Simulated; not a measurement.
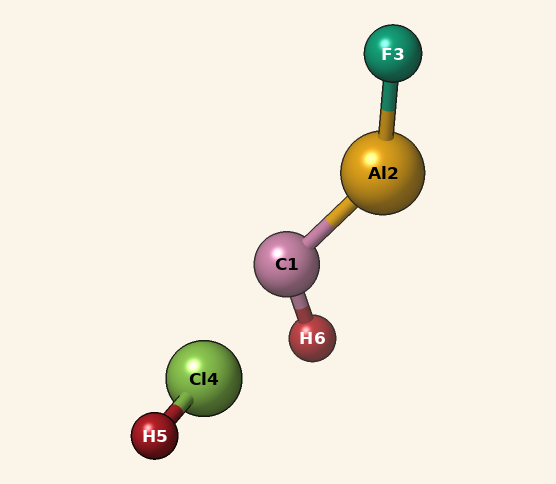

Atoms carry their numbers in the input. The species has charge −1 and is a spin singlet. Computed geometry: PBE-D4/def2-SVPD optimisation. No frequency run is at hand to confirm it as a minimum.

How are the neighbours of atom 2 arranged?

Al2 has 2 neighbours (C1 at 1.82, F3 at 1.75 Å); the arrangement is bent.

Describe the coordination of atom 1.

C1 has 2 neighbours (Al2 at 1.82, H6 at 1.12 Å); the arrangement is bent.

A run of the calculation behind this (6 atoms in its input) took 46 s (wall time) on 2 threads of Arm Neoverse V2. The host was shared, and the program was a development build.
